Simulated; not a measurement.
**A ladder of methods for SiH2O2F (SMILES O[Si](O)F)**

The species is SiH2O2F (6 atoms), meant as a doublet with charge 0. As SMILES, `O[Si](O)F`. Geometry: optimised at wB97X-V/def2-SVP. This is one conformer, not always the lowest.

Each level gives the adiabatic electron affinity (to the singlet anion, shapes relaxed at wB97X-V/def2-SVP, no zero-point term) (eV). The values are calculated.

The electron affinity is E(neutral) − E(anion): positive where the electron is bound.

```tsv
level	kind	program	value (eV)	CPU time (all runs)
UHF/def2-TZVP	Hartree–Fock	unnamed code	0.17	1.3 s
USVWN5/def2-TZVP	LDA	unnamed code	1.50	1.1 s
UPBE/def2-TZVP	GGA	unnamed code	1.35	2.1 s
U-r2SCAN/def2-TZVP	meta-GGA	unnamed code	1.15	4 s
UPBE0-D4/def2-TZVP	global hybrid	unnamed code	1.29	2.9 s
U-wB97M-V/def2-TZVP	range-separated hybrid	unnamed code	1.51	8.5 s
UB2PLYP/def2-TZVP	double hybrid	unnamed code	1.31	4.9 s
RPA@PBE/def2-TZVP	RPA	unnamed code	1.58	4.7 s
UMP2/def2-TZVP	perturbation theory	unnamed code	1.18	2.2 s
```

The values span 0.17 to 1.58 eV. Times are those of the runs behind each value, whatever else they computed, on shared processors: orders of magnitude only.

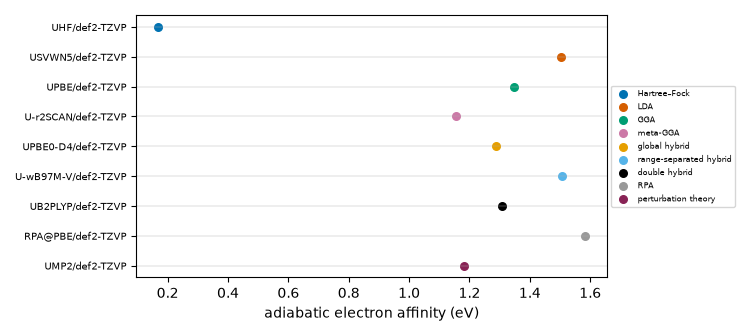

The values of the table, level by level.

Hardware for the timed runs behind this: one thread of AMD EPYC 9R45 (Zen 5). The hosts were shared with other jobs. The program was a development build.
